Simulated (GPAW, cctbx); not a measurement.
# Spherical atoms fitted to a bonded crystal: CsHgF₃

CsHgF₃ (space group Pm3̄m, No. 221), with a = 4.646 Å. X-ray intensities were simulated from a density by PBE in GPAW (a 550 eV cutoff and 4 × 4 × 4 k-points), with known thermal motion and noise (60,000 counts for the strongest reflection, and 0.5 % on top), and then refined in cctbx with spherical atoms, as is usual. The goodness of fit tells how far the misfit exceeds the noise, for three ranges of the data; d is the spacing of the reflecting planes.

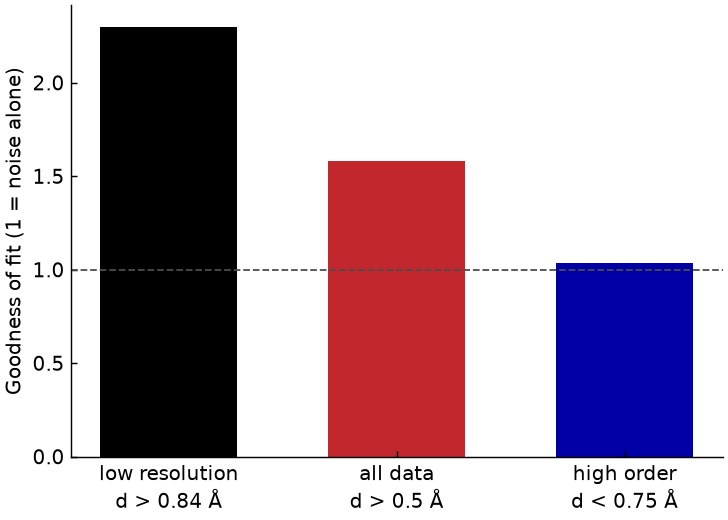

With the low-resolution data alone the goodness of fit is 2.3, with the high-order data 1.0. The shared and shifted outer electrons show at low angles; at high angles the cores do nearly all of the scattering, and they stay spherical. In all three fits the displacement parameters stay within 5 % or three standard uncertainties of the true ones.

| data | unique reflections | goodness of fit | R1 (%) |
| --- | --- | --- | --- |
| low resolution | 33 | 2.30 | 0.25 |
| all data | 119 | 1.58 | 0.21 |
| high order | 75 | 1.04 | 0.16 |

Whether CsHgF₃ takes this structure at room conditions isn't tested here.

Run times and hardware (CsHgF3), on shared hosts:

| program | run | level | atoms | k-mesh | cutoff | hardware | runs | wall time |
| --- | --- | --- | --- | --- | --- | --- | --- | --- |
| GPAW | SCF and density | PBE | 5 | 4×4×4 | 550 eV | 4 MPI ranks of Arm Neoverse V2 | 1 | 8.4 s |
| cctbx | simulated reflections | – | – | – | – | 1 thread of Arm Neoverse V2 | 1 | 0.24 s |
| cctbx | refinement | – | – | – | – | 1 thread of Arm Neoverse V2 | 3 | 0.35 to 0.39 s each |

Each time is that of one step. Some steps read the files of earlier runs, which need not all be listed here.
